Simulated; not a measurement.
**Screened interactions in MnBr2 (1T sheet)**

How strongly is the local Coulomb interaction screened in MnBr2 (1T sheet)?

Calculated with an electronic-structure code; non-magnetic LDA, then constrained RPA, plane waves, PAW.

## 1. Set-up

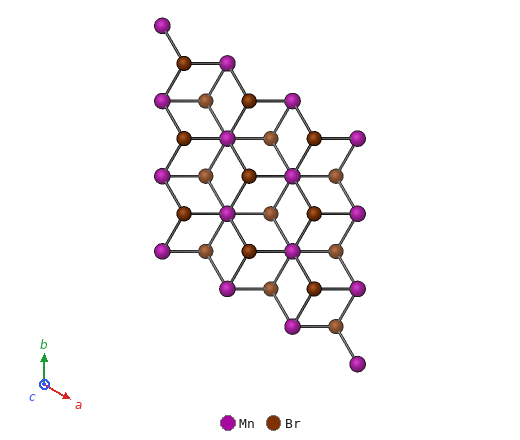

Start, viewed from above; manganese purple, bromine brown. 3×3×1 cells are drawn. Some periodic images of atoms are drawn too.

The cell holds 3 atoms: 1 Mn and 2 Br. Its edges and angles: a = 3.477 Å, b = 3.477 Å, c = 30.018 Å, α = 90.0°, β = 90.0°, γ = 120.0°. Vacuum lies along c.

Coordinates:

```cif
data_structure
_symmetry_space_group_name_H-M 'P 1'
_symmetry_Int_Tables_number 1
_cell_length_a 3.4765
_cell_length_b 3.4765
_cell_length_c 30.0176
_cell_angle_alpha 90.000
_cell_angle_beta 90.000
_cell_angle_gamma 120.000
_cell_volume 314.19
loop_
_atom_site_label
_atom_site_type_symbol
_atom_site_fract_x
_atom_site_fract_y
_atom_site_fract_z
_atom_site_occupancy
Mn1 Mn 0.00000 0.00000 0.31829 1
Br2 Br 0.33333 0.66667 0.36259 1
Br3 Br 0.66667 0.33333 0.27399 1
```

The structure was relaxed with LDA. The structure was generated from a model, not taken from a measurement. The runs that relaxed it are not among those shown. The program's search for lower electronic states was switched off, so nothing shows that the state found is the lowest. The default PAW set here is soft_2. Its files were made with PBE. The Coulomb interaction is cut off across the vacuum.

## 2. LDA bands and orbital weights

This step: DFT, LDA, plane waves, PAW.

Input file input.yaml:

```yaml
crystal:
  lattice:
    - [2.45827499, 0.0, -2.45827499]
    - [-2.45827499, 2.45827499, 0.0]
    - [17.33064614, 17.33064614, 17.33064614]
  atoms:
    - { symbol: Mn, position: [0.0, 0.0, 0.3182933598] }
    - { symbol: Br, position: [0.3333333333, 0.6666666667, 0.3625918707] }
    - { symbol: Br, position: [0.6666666667, 0.3333333333, 0.2739948488] }
  periodic: [true, true, false]
kpoints:
  mp_grid: { grid: [9, 9, 1] }
  band_path:
    path:
      - [0.0, 0.0, 0.0]
      - [0.5, 0.0, 0.0]
      - [0.33333333, 0.33333333, 0.0]
      - [0.0, 0.0, 0.0]
    npoints: 10
hamiltonian:
  xc: lda
scf:
  occupations: { method: gaussian, width: 0.08 }
  n_extra_bands: 19
  max_iter: 150
  lower_state_search: "off"
output:
  eigenvalues: true
  forces: true
  stress: true
  fatbands: true
  write_density: true
  write_potential: true
  elf: true
  volumetric_format: npy
```

Launch:

```bash
$ dft run input.yaml --threads 8 --pin off --max-ram 14745MiB --backend cpu --events-out ev --progress --plain --runs-dir out
```

Numbers of over 12 decimals in the logs are rounded to 6 here.

Log:

```text
scf.n_extra_bands = 19 over 15 filled bands (N_el = 29.0): the run solves 34 bands
Engine: dft, aarch64-unknown-linux-gnu
Pseudopotentials: kind: paw
Pseudopotential: Mn, paw, valence charge 15, recommended cutoff 420 eV (normal), Mn.paw
Pseudopotential: Br, paw, valence charge 7, recommended cutoff 420 eV (normal), Br.paw
Functional definition: SPW92
  exchange = slater_x
  correlation = pw_c
Crystal: 3 atoms, lattice volume = 314.193 Å³
Basis set: ecut = 420 eV, 6131 PW (Γ)
Bands: 34, of which v1, the nominal top of the filled ones, is band 15 counted from 1 (14 counted from 0)
Symmetry: 12 space group operations
Space group: P-3m1 (ITA 164), of the structure as read, at distance tolerance 6.8e-5 Å
k-points: 12 of 81
Non-local potential: Mn, projectors of the file, l = 0: 3, l = 1: 2, l = 2: 3, l = 3: 1
Non-local potential: Br, projectors of the file, l = 0: 2, l = 1: 2, l = 2: 2
PAW form: soft (Blöchl's): semilocal exchange-correlation on the pseudo side does not see the compensation charge
PAW frozen core: Mn, regenerated for the run's functional, and the local potential with it (the file was generated under x = pbe(κ = 0.804, μ = 0.219515), c = pbe(β = 0.066725))
PAW frozen core: Br, regenerated for the run's functional, and the local potential with it (the file was generated under x = pbe(κ = 0.804, μ = 0.219515), c = pbe(β = 0.066725))
PAW one-centre angular grid: Mn, 590 points (default); XC on 64 Gauss nodes
PAW one-centre angular grid: Br, 110 points (default); XC on 64 Gauss nodes
Initial density: superposition of atomic densities (neutral atoms: chi_scale 0, normalization atom), corrected by the library's trained network
Initial wavefunctions: pseudopotential atomic-orbital guess
Functional: x = slater, c = lda
SCF iter   1: F=—  HF=-9229.294945 eV  |F-HF|=—  |Δ(HF+E_count)|=         —  Δρ=1.10e-2  dr2=9.51e-2  ethr=1.77e-3  ⟨swp⟩=11.7  Hψ=3366  notcnv=0  defer=102
preconditioner: auto → LDOS  [metal: Δε(μ)=0.034 eV  Ē_g=13.524 eV  σ=0.080 eV  W_gap=0.23  n_scr=16 (ndim 8)  ℏωp=9.6 eV  f_vac=0.780  D(μ)=9.24/eV (n_scr^D=76)  β→1.0]
SCF iter   2: F=—  HF=-9229.435890 eV  |F-HF|=—  |Δ(HF+E_count)|=   1.41e-1  Δρ=2.77e-2  dr2=6.73e-1  ethr=3.28e-4  ⟨swp⟩=2.7  Hψ=767  notcnv=0  defer=165  recentre
SCF iter   3: F=—  HF=-9229.271496 eV  |F-HF|=—  |Δ(HF+E_count)|=   1.64e-1  Δρ=3.81e-3  dr2=1.20e-2  ethr=3.28e-4  ⟨swp⟩=2.8  Hψ=523  notcnv=0  defer=165
SCF iter   4: F=—  HF=-9229.268514 eV  |F-HF|=—  |Δ(HF+E_count)|=   2.98e-3  Δρ=7.86e-4  dr2=1.49e-3  ethr=4.12e-5  ⟨swp⟩=2.8  Hψ=611  notcnv=0  defer=164
SCF iter   5: F=—  HF=-9229.268369 eV  |F-HF|=—  |Δ(HF+E_count)|=   1.45e-4  Δρ=3.90e-4  dr2=4.03e-4  ethr=5.14e-6  ⟨swp⟩=2.3  Hψ=378  notcnv=0  defer=164
SCF iter   6: F=—  HF=-9229.268354 eV  |F-HF|=—  |Δ(HF+E_count)|=   1.48e-5  Δρ=1.99e-4  dr2=1.69e-4  ethr=1.39e-6  ⟨swp⟩=1.5  Hψ=281  notcnv=0  defer=164
SCF iter   7: F=—  HF=-9229.268376 eV  |F-HF|=—  |Δ(HF+E_count)|=   2.24e-5  Δρ=2.24e-4  dr2=5.78e-5  ethr=5.81e-7  ⟨swp⟩=2.3  Hψ=353  notcnv=0  defer=164
SCF iter   8: F=—  HF=-9229.268441 eV  |F-HF|=—  |Δ(HF+E_count)|=   6.49e-5  Δρ=4.06e-5  dr2=1.46e-6  ethr=1.99e-7  ⟨swp⟩=1.2  Hψ=367  notcnv=0  defer=164
SCF iter   9: F=-9229.268442 eV  HF=-9229.268442 eV  |F-HF|=1.03e-8  |Δ(HF+E_count)|=   7.05e-7  Δρ=7.13e-6  dr2=6.19e-8  ethr=3.45e-10  ⟨swp⟩=29.7  Hψ=5494  notcnv=0
SCF 1 converged in 9 iterations: F = -9229.268442 eV  dr2 = 6.19e-8
  greatest PAW one-centre occupation: 1.001 electrons in one spin orbital (limit 2), on the Mn atom at site 0 (counted from 0), in its partial waves of l = 1
NSCF: frozen V_eff on 31 k-points
WARN: The output density's exchange-correlation potential varies sharply where the density is thin. Do not read a vacuum level from v_tot or v_xc, or from such a field of the output density. On a cell that repeats whose density bears no net charge and no dipole along the vacuum's axis use v_es (v_loc + v_h of the components); under efield.dipole_correction with no amplitude use v_es + v_field, which holds any externa [...]
SCF converged after 9 iterations
Free energy (F): -9229.268442 eV
Harris-Foulkes:  -9229.268442 eV  (|F-HF|=1.03e-8)
Internal energy: -9229.223246 eV  (E = F + TS)
E sigma→0 (E₀):  -9229.245844 eV
Entropy (-TS):   -0.045196 eV (-15.065 meV/atom)
Fermi energy:    -4.379715 eV
--- Per-component energies (eV) ---
  E_band       = -696.865207
  E_kinetic    = 580.950147
  E_local      = -48558.254362  (includes V_loc(G=0)·N_el)
  E_nonlocal   = 392.743453
  E_hartree    = 23786.087246
  E_xc         = -636.860469
  E_vxc        = -357.021405  (∫ρ·V_xc dr)
  E_paw        = -5566.430888  (= ΣΔE_a)
  E_vpaw       = -327.467541  (= ΣTr[D̂ρ^β])
  E_aug_tail   = -0.000013  (compensation charges beyond the density's cutoff)
  E_ewald      = 20771.744665
  E_core_change = 0.796976  (= ΣΔE_core)
  E_smearing   = -0.045196  (= −TS)
  E_closure    = 0.000000  (closes the sum)
  Σ components = -9229.268442   (vs F -9229.268442, Δ=0.00e0)
--- Forces (eV/Å), atoms counted from 1 ---
  atom   1  Mn    -0.00000000     0.00000000    -0.00000000
  atom   2  Br     0.00704221     0.00704221     0.00704221
  atom   3  Br    -0.00704221    -0.00704221    -0.00704221
  max |Σ_I F_I| component: 6.94e-18 eV/Å
--- 2D stress c σ (N/m, compression-positive) ---
        0.092307      -0.046154      -0.046154
       -0.046154       0.092307      -0.046154
       -0.046154      -0.046154       0.092307
  P = ½ c Tr σ = 0.1385 N/m
--- Band table (eV; the first three rows and the last of 12) ---
  k-point 0: bands = [... 11 lower, -6.9166, -5.1906, -5.1906, -4.7411, -2.8608, -2.8608, -1.1418 (-1.1419°), -0.4415 (-0.4447°), ... 15 higher]
  k-point 1: bands = [... 11 lower, -7.2299, -5.1297, -4.9280, -4.5862, -3.3040, -2.9753, -0.7603 (-0.7605°), -0.2501 (-0.2530°), ... 15 higher]
  k-point 2: bands = [... 11 lower, -7.5766, -5.2231, -4.5740, -4.3767, -3.6399, -3.1230, -0.0731 (-0.0733°), 0.2453 (0.2439°), ... 15 higher]
  k-point 11: bands = [... 11 lower, -8.7747, -4.9063, -4.3695, -4.3695, -3.3802, -3.3802, 1.3061, 2.3136, ... 15 higher]
  ° read free of the cell's end (the report's vacuum.weakly_bound_levels)
  °? not known for the slab's own: over its row's bound_up_to_ev there, or no deeper under its free states than its continued_xc_part_ev in size
```

The job ended after 4.8 s (8 threads of Arm Neoverse V2, shared host; peak memory 0.78 GiB; 32 s of CPU time).

Electronic bands along the path, in eV, zero at the Fermi level:

| point | band 12 | band 13 | band 14 | band 15 | band 16 | band 17 | band 18 | band 19 |
| --- | --- | --- | --- | --- | --- | --- | --- | --- |
| Γ | -2.54 | -0.81 | -0.81 | -0.36 | 1.52 | 1.52 | 3.24 | 3.94 |
| M | -4.15 | -1.09 | -0.10 | -0.02 | 1.40 | 1.52 | 4.26 | 4.78 |
| K | -4.39 | -0.53 | 0.01 | 0.01 | 1.00 | 1.00 | 5.69 | 6.69 |
| Γ | -2.54 | -0.81 | -0.81 | -0.36 | 1.52 | 1.52 | 3.24 | 3.94 |

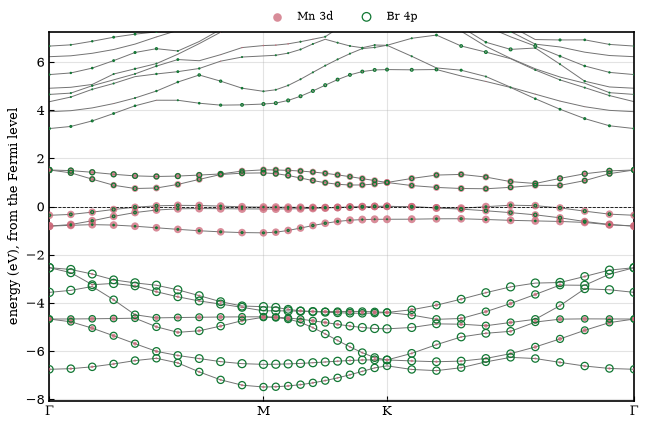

Electronic bands along the path; dots are coloured as in the legend, and their area grows with the weight.

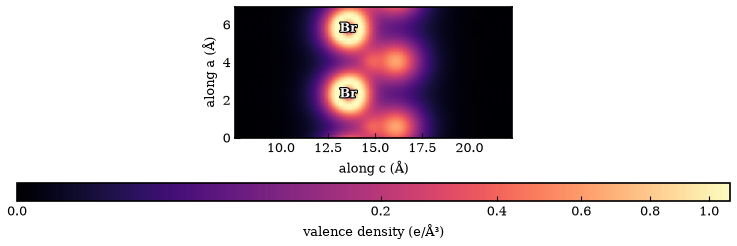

Valence density in the ca plane at fractional y = 0.333, with atoms of Br within 0.2 Å of it. It is the smooth field of the valence electrons, not physical close to the nuclei. The colour scale is stretched toward low values. The far vacuum is left out of the map.

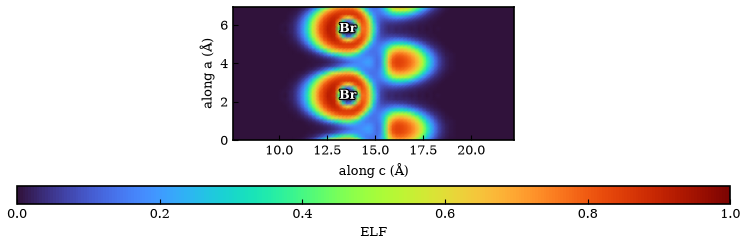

ELF in the ca plane at fractional y = 0.333, with atoms of Br within 0.2 Å of it. It is the smooth field of the valence electrons, not physical close to the nuclei. The far vacuum is left out of the map.

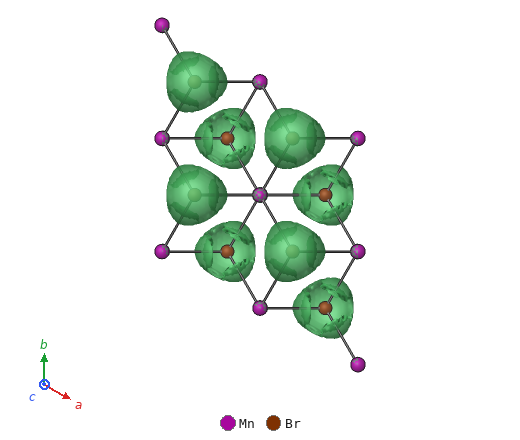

Surface of ELF = 0.84. 2×2×1 cells are drawn.

## 3. Constrained RPA: Mn t2g, bands v3 to v1, 6×6×1 mesh, medium accuracy

Constrained RPA screens the interaction with every transition except those inside the target bands, which a later many-body model would treat itself.

This step: constrained RPA on LDA, plane waves, PAW.

input.yaml, the sections that differ from step 2:

```yaml
kpoints:
  mp_grid: { grid: [9, 9, 1] }
output:
  crpa:
    kmesh: [6, 6, 1]
    target_bands: [v3, v1]
    projections: [{ species: Mn, l: d, shell: 3, orbitals: [dxz, dyz, dxy] }]
  local_orbitals:
    kmesh: [12, 12, 1]
    orbitals: [{ species: Mn, l: d, shell: 3, orbitals: [dxz, dyz, dxy] }]
    window: { bands: [v3, v1] }
    seedname: lo
# crystal, hamiltonian, scf: as in step 2
```

Log:

```text
[...]
Crystal: 3 atoms, lattice volume = 314.193 Å³
Basis set: ecut = 420 eV, 6131 PW (Γ)
Bands: 34, of which v1, the nominal top of the filled ones, is band 15 counted from 1 (14 counted from 0)
Symmetry: 12 space group operations
[...]
k-points: 12 of 81
[...]
SCF iter   1: F=—  HF=-9229.295018 eV  |F-HF|=—  |Δ(HF+E_count)|=         —  Δρ=1.10e-2  dr2=9.51e-2  ethr=1.77e-3  ⟨swp⟩=11.7  Hψ=3366  notcnv=0  defer=102
[...]
SCF iter   9: F=-9229.268442 eV  HF=-9229.268442 eV  |F-HF|=1.13e-8  |Δ(HF+E_count)|=   6.97e-7  Δρ=7.23e-6  dr2=6.35e-8  ethr=3.45e-10  ⟨swp⟩=18.9  Hψ=3871  notcnv=0
SCF 1 converged in 9 iterations: F = -9229.268442 eV  dr2 = 6.35e-8
[...]
NSCF: frozen V_eff on 22 k-points
[...]
cRPA screening: q 1/36
cRPA screening: q 2/36
cRPA screening: q 8/36 (q-point 3)
cRPA screening: q 14/36 (q-point 4)
cRPA screening: q 17/36 (q-point 8)
cRPA screening: q 23/36 (q-point 9)
cRPA screening: q 35/36 (q-point 15)
SCF converged after 9 iterations
Free energy (F): -9229.268442 eV
[...]
Internal energy: -9229.223246 eV  (E = F + TS)
E sigma→0 (E₀):  -9229.245844 eV
Entropy (-TS):   -0.045195 eV (-15.065 meV/atom)
Fermi energy:    -4.379713 eV
[...]
--- Band table (eV; the first three rows and the last of 12) ---
  k-point 0: bands = [... 11 lower, -6.9166, -5.1906, -5.1906, -4.7411, -2.8608, -2.8608, -1.1418, -0.4415, ... 15 higher]
  k-point 1: bands = [... 11 lower, -7.2299, -5.1297, -4.9280, -4.5862, -3.3040, -2.9753, -0.7603, -0.2501, ... 15 higher]
  k-point 2: bands = [... 11 lower, -7.5766, -5.2231, -4.5740, -4.3767, -3.6399, -3.1230, -0.0731, 0.2453, ... 15 higher]
  k-point 11: bands = [... 11 lower, -8.7747, -4.9063, -4.3695, -4.3695, -3.3802, -3.3802, 1.3061, 2.3136, ... 15 higher]
  the weakly bound empty levels are not read free of the cell's end (no_gap_told)
--- cRPA (band scheme, projected local orbitals): target bands 13..15 (1-based), 3 Wannier function(s), 6×6×1 mesh, 30 bands' worth read of 35 solved, ecut_chi 136.0 eV, v(q+G=0) probe_charge, pair densities all_electron ---
  χ-basis size per q: N_G = 1113..1152
  window electrons = 5.0000, filled by tetrahedron_uncorrected; constrained ε̄⁻¹(q = 0, 0) head = 0.543325; min gauge Gram eig = 0.7914
  Kanamori averages over each shell's own Wannier functions (sites counted from 0, functions from 1):
    Site 0, 3D, 3 of 5 d orbitals (Wannier functions 1, 2, 3; wannier90's mr 2, 3, 5):
      screened: U = 2.7105 eV, U' = 1.8787 eV, J = 0.3913 eV
      screened, to within: U = 3.8e-3 eV, U' = 3.8e-3 eV, J = 7.0e-4 eV
      bare: V = 17.0219 eV, V' = 15.7952 eV, J = 0.5935 eV
  Hermiticity witness max|P − P†| over intra, direct and exchange elements: 1.42e-14 eV (screened), 2.07e-17 eV (bare)
  Reality witness max|Im| over intra, direct and exchange elements: 1.00e-16 eV (screened), 3.01e-17 eV (bare)
```

Wall time 65 s (8 threads); peak memory 2.5 GiB.

This step gave:

| Item | Value |
| --- | --- |
| U | 2.711 eV |
| U prime (inter-orbital) | 1.879 eV |
| J | 0.3913 eV |
| bare V | 17.02 eV |
| bare J | 0.5935 eV |
| stated bound on U | 0.003785 eV |
| U over bare V | 0.1592 |
| electrons in the window | 5.000 |
| head of the constrained inverse dielectric matrix | 0.5433 |
| least eigenvalue of the projection's overlap | 0.7914 |
| target functions | 3 |
| bands in the sums | 30 |
| r.m.s. miss of the model bands | 8.79e-4 eV |
| width of the target bands | 1.147 eV |
| weight of the projected orbitals in the window | 0.9087 |

On the Mn t2g shell, screening brings the on-site interaction from 17.0 eV down to U = 2.71 eV.

Kanamori averages over each shell's functions. Crpa shells, by row:

| site | element | shell | orbitals | U (eV) | U' (eV) | J (eV) | bare V (eV) | bare V' (eV) | bare J (eV) | bound on U (eV) |
| --- | --- | --- | --- | --- | --- | --- | --- | --- | --- | --- |
| 1 | Mn | 3D | 3 | 2.711 | 1.879 | 0.3913 | 17.02 | 15.8 | 0.5935 | 0.003785 |

Density-density elements U_iijj, eV. U matrix, by row:

| orbital | Mn1 dxz | Mn1 dyz | Mn1 dxy |
| --- | --- | --- | --- |
| Mn1 dxz | 2.711 | 1.879 | 1.879 |
| Mn1 dyz | 1.879 | 2.711 | 1.879 |
| Mn1 dxy | 1.879 | 1.879 | 2.711 |

Exchange elements U_ijji, eV. J matrix, by row:

| orbital | Mn1 dxz | Mn1 dyz | Mn1 dxy |
| --- | --- | --- | --- |
| Mn1 dxz | - | 0.391 | 0.391 |
| Mn1 dyz | 0.391 | - | 0.391 |
| Mn1 dxy | 0.391 | 0.391 | - |

Projected local orbitals of the target window. Electronic bands along the path, in eV, zero at the Fermi level; # counts the bands kept:

| point | #1 | #2 | #3 |
| --- | --- | --- | --- |
| Γ | -0.81 | -0.81 | -0.36 |
| M | -1.09 | -0.10 | -0.02 |
| K | -0.53 | 0.01 | 0.01 |
| Γ | -0.81 | -0.81 | -0.36 |

The same for Kohn-Sham, solved directly:

| point | #1 | #2 | #3 |
| --- | --- | --- | --- |
| Γ | -0.81 | -0.81 | -0.36 |
| M | -1.09 | -0.10 | -0.02 |
| K | -0.53 | 0.01 | 0.01 |
| Γ | -0.81 | -0.81 | -0.36 |

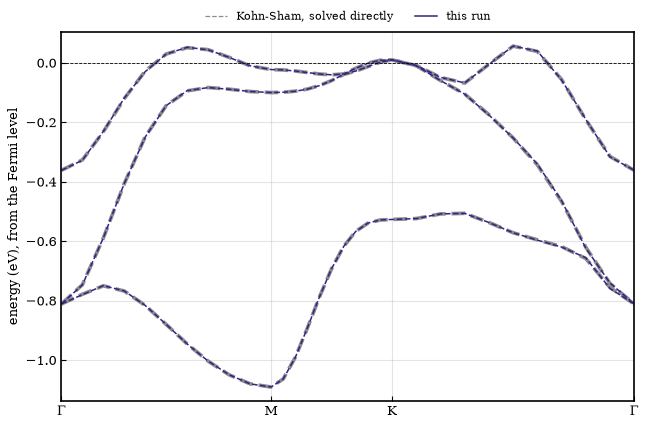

Electronic bands along the path; dashed: Kohn-Sham, solved directly.

Onsite levels, by row:

| orbital | level less Fermi level (eV) |
| --- | --- |
| Mn1 dxz | -0.3133 |
| Mn1 dyz | -0.3133 |
| Mn1 dxy | -0.3133 |

Largest distinct elements between sites. Hoppings, by row:

| from | to | cell | distance (Å) | t (eV) |
| --- | --- | --- | --- | --- |
| Mn1 dyz | Mn1 dyz | -1 -1 0 | 3.477 | -0.1854 |
| Mn1 dyz | Mn1 dyz | 2 2 0 | 6.953 | -0.074 |
| Mn1 dxz | Mn1 dxy | 1 1 0 | 3.477 | 0.0655 |
| Mn1 dxz | Mn1 dxz | 1 1 0 | 3.477 | 0.0549 |
| Mn1 dxy | Mn1 dxz | -1 1 0 | 6.022 | -0.0264 |
| Mn1 dxy | Mn1 dyz | 0 1 0 | 3.477 | 0.0143 |
| Mn1 dxz | Mn1 dxz | 3 0 0 | 10.43 | -0.0114 |
| Mn1 dyz | Mn1 dxz | -2 0 0 | 6.953 | 0.0068 |
| Mn1 dxy | Mn1 dyz | -1 2 0 | 9.198 | 0.0064 |
| Mn1 dxy | Mn1 dxy | 0 4 0 | 13.91 | -0.0059 |
| Mn1 dyz | Mn1 dxy | 2 3 0 | 9.198 | -0.0043 |
| Mn1 dxy | Mn1 dxz | 2 2 0 | 6.953 | -0.0036 |

(Continued in part 2 of 3.)

[Paths, hosts, dates, memory and timing lines, banners, echoed tables and standing remarks are left out of the program output.]

[Logs are printed without paths, hosts, clocks, repeated set-up lines and the standing remarks that a program may print on its own settings, such as how far it seeks lower states.]

[Runs of the session that timed out or met a known fault of the program may be left out.]

[Hosts, paths, dates, database ids (printed as entryN), source tags and the programs' standing remarks are cut or masked in the printed files.]
